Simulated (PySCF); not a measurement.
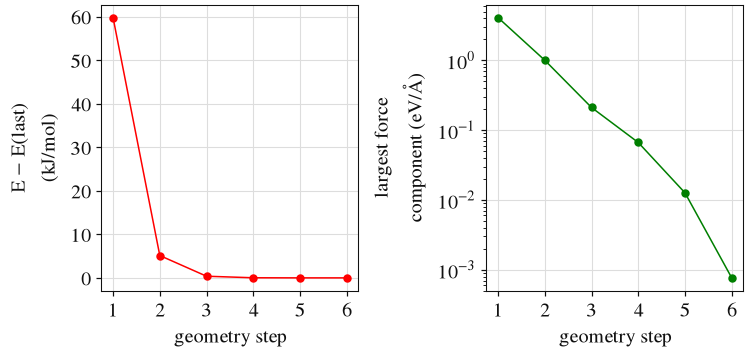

History of a geometry optimisation. The start has point group C2v, which is kept. A held symmetry can leave a saddle point.

The run: SO2H2 (SMILES [H][S@SP1]([H])(=O)=O), by RKS-based PBE0, S def2-TZVP, O def2-TZVP, H def2-TZVP; non-relativistic Hamiltonian; density fitting (PySCF 2.14.0).

Q: How did the optimisation end?

A: The optimisation met its thresholds at geometry 6, counting the start as the first. The energy fell by about 60 kJ/mol from the first step to the last. The largest force component goes from about 4.1 eV/Å at the start to 8 × 10⁻⁴ eV/Å at the end.

The PySCF run behind this (5 atoms in its input) took 7.1 s of wall time on 4 threads (processor not recorded).
